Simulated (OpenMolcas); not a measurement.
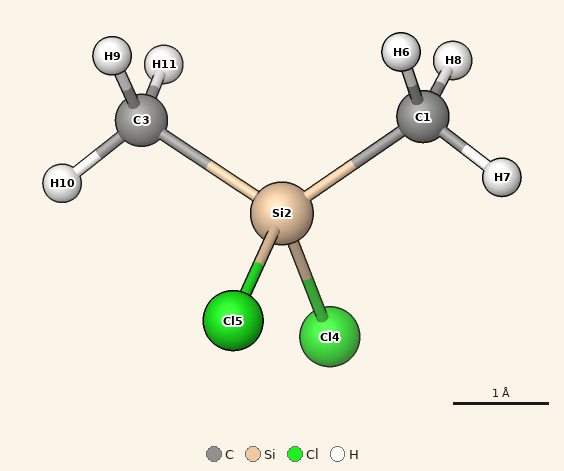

**Figure 1.** The input geometry (ball-and-stick view, seen at a tilt; atoms are numbered from 1 in the order of the input).

## Run report: C2H6Cl2Si, excited-state calculation (part 1 of 4)

The run: excited-state calculation of C2H6Cl2Si. Method and program: CASPT2/ANO-L-VDZP (OpenMolcas 26.06).

The geometry comes from this level: PBE0-D4/def2-TZVP.

**Input file**
```
&gateway
  coord
  struct.xyz
  basis
  ANO-L-VDZP
  group
  NoSym
  ricd

&seward

&rasscf
  fileorb
  $CurrDir/step2.RasOrb
  spin
  1
  nactel
  6 0 0
  inactive
  30
  ras2
  5
  ciroot
  3 3 1
  levshft
  0
  orblisting
  Nothing

&caspt2
  rmultistate
  all
  ipea
  0.1
```

**File struct.xyz**
```
11

C     -1.474780     0.260330     0.569630
Si     0.049440     0.400780    -0.470390
C      1.413930    -0.753620     0.009340
Cl    -0.457830     0.039560    -2.432040
Cl     0.750400     2.332220    -0.351670
H     -1.240880     0.476080     1.614990
H     -2.234960     0.966850     0.231850
H     -1.886320    -0.749770     0.503510
H      1.724400    -0.565080     1.039920
H      2.278000    -0.616910    -0.643230
H      1.078600    -1.790430    -0.071900
```

Launch command:
```bash
export MOLCAS_MEM=1860
pymolcas step3.inp > step3.log
```

**Log**
```
--- Start Module: gateway ---

                                              &GATEWAY

                       available to each process: 1.9 GB of memory, 1 thread

++    Symmetry information:
      ---------------------

                    Character Table for C1

                             E
                    a        1  x, y, xy, Rz, z, xz, Ry, yz, Rx, I
--

++    Basis set information:
      ----------------------

      Basis set label: C.ANO-L...3S2P1D.

      Electronic valence basis set:
      ------------------
      Associated Effective Charge   6.000000 au
      Associated Actual Charge      6.000000 au
      Nuclear Model: Point charge

      Shell  nPrim  nBasis  Cartesian Spherical Contaminant
         s      14       3        X
         p       9       2        X
         d       4       1                 X

      Basis set label: SI.ANO-L...4S3P1D.

      Electronic valence basis set:
      ------------------
      Associated Effective Charge  14.000000 au
      Associated Actual Charge     14.000000 au
      Nuclear Model: Point charge

      Shell  nPrim  nBasis  Cartesian Spherical Contaminant
         s      17       4        X
         p      12       3        X
         d       5       1                 X

      Basis set label: C.ANO-L...3S2P1D.

      Electronic valence basis set:
      ------------------
      Associated Effective Charge   6.000000 au
      Associated Actual Charge      6.000000 au
      Nuclear Model: Point charge

      Shell  nPrim  nBasis  Cartesian Spherical Contaminant
         s      14       3        X
         p       9       2        X
         d       4       1                 X

      Basis set label: CL.ANO-L...4S3P1D.

      Electronic valence basis set:
      ------------------
      Associated Effective Charge  17.000000 au
      Associated Actual Charge     17.000000 au
      Nuclear Model: Point charge

      Shell  nPrim  nBasis  Cartesian Spherical Contaminant
         s      17       4        X
         p      12       3        X
         d       5       1                 X

      Basis set label: H.ANO-L...2S1P.

      Electronic valence basis set:
      ------------------
      Associated Effective Charge   1.000000 au
      Associated Actual Charge      1.000000 au
      Nuclear Model: Point charge

      Shell  nPrim  nBasis  Cartesian Spherical Contaminant
         s       8       2        X
         p       4       1        X
--

++    Molecular structure info:
      -------------------------

                    ************************************************
                    **** Cartesian Coordinates / bohr, angstrom ****
                    ************************************************

     Center  Label                x              y              z                     x              y              z
        1      C1              -2.786930       0.491952       1.076445             -1.474780       0.260330       0.569630
        2      SI2              0.093428       0.757364      -0.888908              0.049440       0.400780      -0.470390
        3      C3               2.671940      -1.424135       0.017650              1.413930      -0.753620       0.009340
        4      CL4             -0.865173       0.074758      -4.595890             -0.457830       0.039560      -2.432040
        5      CL5              1.418050       4.407257      -0.664560              0.750400       2.332220      -0.351670
        6      H6              -2.344923       0.899661       3.051889             -1.240880       0.476080       1.614990
        7      H7              -4.223462       1.827082       0.438133             -2.234960       0.966850       0.231850
        8      H8              -3.564628      -1.416860       0.951496             -1.886320      -0.749770       0.503510
        9      H9               3.258644      -1.067846       1.965164              1.724400      -0.565080       1.039920
       10      H10              4.304796      -1.165791      -1.215529              2.278000      -0.616910      -0.643230
       11      H11              2.038259      -3.383422      -0.135871              1.078600      -1.790430      -0.071900

                    ***************************************
                    *    InterNuclear Distances / bohr    *
                    ***************************************

               1 C1            2 SI2           3 C3            4 CL4           5 CL5           6 H6
    1 C1       0.000000
    2 SI2      3.497073        0.000000
    3 C3       5.881472        3.497072        0.000000
    4 CL4      6.003547        3.889290        6.003549        0.000000
    5 CL5      6.003547        3.889302        6.003565        6.280049        0.000000
    6 H6       2.064940        4.636344        6.306787        7.833176        6.346274        0.000000
    7 H7       2.062435        4.641215        7.635038        6.300010        6.300786        3.349737
    8 H8       2.064943        4.636347        6.306101        6.347083        7.833203        3.356426
    9 H9       6.306486        4.636347        2.064939        7.833188        6.346652        6.037551
   10 H10      7.635040        4.641210        2.062447        6.300348        6.300455        8.166744
   11 H11      6.306401        4.636329        2.064928        6.346707        7.833189        6.907887

               7 H7            8 H8            9 H9           10 H10          11 H11
    7 H7       0.000000
    8 H8       3.349741        0.000000
    9 H9       8.166660        6.906980        0.000000
   10 H10      9.188203        8.166203        3.349751        0.000000
   11 H11      8.166271        6.036727        3.356424        3.349737        0.000000

                    *******************************************
                    *    InterNuclear Distances / angstrom    *
                    *******************************************

               1 C1            2 SI2           3 C3            4 CL4           5 CL5           6 H6
    1 C1       0.000000
    2 SI2      1.850571        0.000000
    3 C3       3.112341        1.850571        0.000000
    4 CL4      3.176940        2.058124        3.176941        0.000000
    5 CL5      3.176940        2.058130        3.176950        3.323259        0.000000
    6 H6       1.092719        2.453448        3.337408        4.145138        3.358304        0.000000
    7 H7       1.091393        2.456025        4.040288        3.333822        3.334232        1.772604
    8 H8       1.092721        2.453449        3.337045        3.358732        4.145152        1.776144
    9 H9       3.337248        2.453449        1.092719        4.145145        3.358504        3.194934
   10 H10      4.040289        2.456022        1.091400        3.334001        3.334057        4.321655
   11 H11      3.337203        2.453440        1.092713        3.358533        4.145145        3.655496

               7 H7            8 H8            9 H9           10 H10          11 H11
    7 H7       0.000000
    8 H8       1.772606        0.000000
    9 H9       4.321611        3.655016        0.000000
   10 H10      4.862188        4.321368        1.772612        0.000000
   11 H11      4.321405        3.194498        1.776143        1.772605        0.000000

                    **************************************
                    *    Valence Bond Angles / degree    *
                    **************************************
                          Atom centers                 Phi
                      6 H6       1 C1       7 H7       108.50
                      6 H6       1 C1       8 H8       108.72
                      7 H7       1 C1       8 H8       108.50
                      9 H9       3 C3      10 H10      108.50
                      9 H9       3 C3      11 H11      108.73
                     10 H10      3 C3      11 H11      108.50
--

            Nuclear Potential Energy            364.65420193 au

--- Stop Module: gateway /rc=_RC_ALL_IS_WELL_ ---
--- Module gateway spent 1 second ---

--- Start Module: seward ---

                                              &SEWARD

                       available to each process: 1.9 GB of memory, 1 thread

               SEWARD will generate:
                  Multipole Moment integrals up to order  2
                  Kinetic Energy integrals
                  Nuclear Attraction integrals (point charge)
                  One-Electron Hamiltonian integrals
                  Velocity integrals
                  Orbital angular momentum around (  0.1565   1.2691  -1.4895 )
                  Velocity quadrupole around (  0.1565   1.2691  -1.4895 )
                  RI decomposed two-electron repulsion integrals stored Cholesky style
                   - acCD auxiliary basis
                   - CD Threshold:   1.00E-04

                   Integrals are discarded if absolute value <: 1.00E-14
                   Integral cutoff threshold is set to       <: 1.00E-16

            Nuclear Potential Energy            364.65420193 au

      Basis set specifications :
      Symmetry species         a
      Basis functions          112

--- Stop Module: seward /rc=_RC_ALL_IS_WELL_ ---
--- Module seward spent 4 seconds ---

--- Start Module: rasscf ---

                                              &RASSCF

                       available to each process: 1.9 GB of memory, 1 thread

      Header of the ONEINT file:
      --------------------------

      OrdInt status: non-squared

      Cartesian coordinates in angstrom:
      -----------------------------------------------------
      No.  Label        X            Y            Z
      -----------------------------------------------------
       1   C1        -1.47478000   0.26033000   0.56963000
       2   SI2        0.04944000   0.40078000  -0.47039000
       3   C3         1.41393000  -0.75362000   0.00934000
       4   CL4       -0.45783000   0.03956000  -2.43204000
       5   CL5        0.75040000   2.33222000  -0.35167000
       6   H6        -1.24088000   0.47608000   1.61499000
       7   H7        -2.23496000   0.96685000   0.23185000
       8   H8        -1.88632000  -0.74977000   0.50351000
       9   H9         1.72440000  -0.56508000   1.03992000
      10   H10        2.27800000  -0.61691000  -0.64323000
      11   H11        1.07860000  -1.79043000  -0.07190000
      -----------------------------------------------------
      Nuclear repulsion energy =  364.65420193

++    Wave function specifications:
      -----------------------------

      Number of closed shell electrons          60
      Number of electrons in active shells       6
      Max number of holes in RAS1 space          0
      Max nr of electrons in RAS3 space          0
      Number of inactive orbitals               30
      Number of active orbitals                  5
      Number of secondary orbitals              77
      Spin quantum number                      0.0
      State symmetry                             1
--

++    Orbital specifications:
      -----------------------

      Symmetry species                           1
                                                 a
      Frozen orbitals                            0
      Inactive orbitals                         30
      Active orbitals                            5
      RAS1 orbitals                              0
      RAS2 orbitals                              5
      RAS3 orbitals                              0
      Secondary orbitals                        77
      Deleted orbitals                           0
      Number of basis functions                112
--

++    CI expansion specifications:
      ----------------------------

      Number of CSFs                            50
      Number of spin combinations               55
      Number of determinants                   100
      Number of root(s) required                 3
      Root chosen for geometry opt.              3
      CI roots used                              1     2     3
      weights                                0.333 0.333 0.333
      highest root included in the CI            3
      max. size of the explicit Hamiltonian     50
--

++    Optimization specifications:
      ----------------------------

      RASSCF algorithm: LK RI/DF
      Maximum number of macro iterations       200
      Maximum number of SX iterations          100
      Threshold for RASSCF energy            1.000E-08
      Threshold for max MO rotation          1.000E-01
      Threshold for max BLB element          1.000E-04
      Level shift parameter                  0.000E+00
      Make Quasi-Newton update
--

      The MO-coefficients are taken from the file:
      step2.RasOrb
      Title: RASSCF average (pseudo-natural) orbitals

      Total molecular charge    0.00

      ************************************************************************************************************************
      *                                            Wave function control section                                             *
      ************************************************************************************************************************

                                         RASSCF iterations: Energy and convergence statistics
                                         ----------------------------------------------------

          iter iter root      energy       change     param      element    value   shift minimum  type update hh:mm:ss
 Nr of preliminary CI iterations:   1
      Total energies have been shifted. Add                -1000.00 au
        1   1    4    0  -287.13622480    0.00E+00  -5.02E-05   34  44 1 -4.55E-06   0.00   0.00    SX    NO    0:00:01
        2   1    4    0  -287.13622480   -1.20E-09  -3.07E-05   34  36 1 -2.78E-06   0.00   0.00    SX    NO    0:00:00
        3   1    4    0  -287.13622480   -5.47E-10   2.46E-05   34  36 1 -2.39E-06   0.00   0.00    SX    NO    0:00:00
        4   1    3    0  -287.13622480   -3.62E-10   2.14E-05   34  36 1 -2.09E-06   0.00   0.00    SX    NO    0:00:00
      Convergence after  4 iterations
        5   1    3    0  -287.13622480   -2.75E-10   2.14E-05   34  36 1 -1.84E-06   0.00   0.00    SX    NO    0:00:00

      ************************************************************************************************************************
                                                      Wave function printout:
                       occupation of active orbitals, and spin coupling of open shells (u,d: Spin up or down)
      ************************************************************************************************************************

      Note: transformation to natural orbitals
      has been made, which may change the order of the CSFs.

      printout of CI-coefficients larger than  0.05 for root  1
      energy=   -1287.371993
      conf/sym  11111     Coeff  Weight
             1  22200   0.99625 0.99251

      printout of CI-coefficients larger than  0.05 for root  2
      energy=   -1287.020612
      conf/sym  11111     Coeff  Weight
             7  2u2d0   0.92735 0.85998
            15  u22d0   0.05214 0.00272
            16  u2d20   0.06886 0.00474
            17  u220d  -0.35376 0.12515

      printout of CI-coefficients larger than  0.05 for root  3
      energy=   -1287.016069
      conf/sym  11111     Coeff  Weight
             8  2ud20  -0.06422 0.00412
             9  2u20d   0.41018 0.16825
            15  u22d0  -0.90390 0.81704

      Natural orbitals and occupation numbers for root  1
      sym 1:   1.999715   1.999608   1.990589   0.009781   0.000306

      Natural orbitals and occupation numbers for root  2
      sym 1:   1.867698   1.132008   1.987317   0.881862   0.131115

      Natural orbitals and occupation numbers for root  3
      sym 1:   1.173417   1.826337   1.987029   0.838765   0.174453

      ************************************************************************************************************************
      *                                                    Final results                                                     *
      ************************************************************************************************************************

++    Final optimization conditions:
      ------------------------------

      Average CI energy                           -1287.13622480
      RASSCF energy for state  3                  -1287.01606901
      Super-CI energy                                -0.00000000
      RASSCF energy change                           -0.00000000
      Max change in MO coefficients               2.213E-05
      Max non-diagonal density matrix element     2.140E-05
      Maximum BLB matrix element                 -1.843E-06
      (orbital pair  34,  36 in symmetry   1)
      Norm of electronic gradient            7.134E-02
--

      Final state energy(ies):
      ------------------------

::    RASSCF root number  1 Total energy:  -1287.37199327
::    RASSCF root number  2 Total energy:  -1287.02061212
::    RASSCF root number  3 Total energy:  -1287.01606901
      Von Neumann Entropy (Root   1) =  0.04674

      Mulliken population analysis for root number:  1
      -----------------------------------------------

++    Molecular charges:
      ------------------

      Mulliken charges per centre
      ---------------------------

                C1      SI2     C3      CL4     CL5     H6      H7      H8      H9      H10     H11
      Total    6.1656 13.2730  6.1656 17.3794 17.2931  0.9531  0.9563  0.9522  0.9531  0.9563  0.9522

      N-E     -0.1656  0.7270 -0.1656 -0.3794 -0.2931  0.0469  0.0437  0.0478  0.0469  0.0437  0.0478

      Total electronic charge=   66.000000

      Total            charge=   -0.000000
--
```

Run time: the OpenMolcas run behind this (11 atoms in its input) took 29 s (wall time) on one thread of AMD EPYC 7R43 (Zen 3). The host was shared with other jobs.
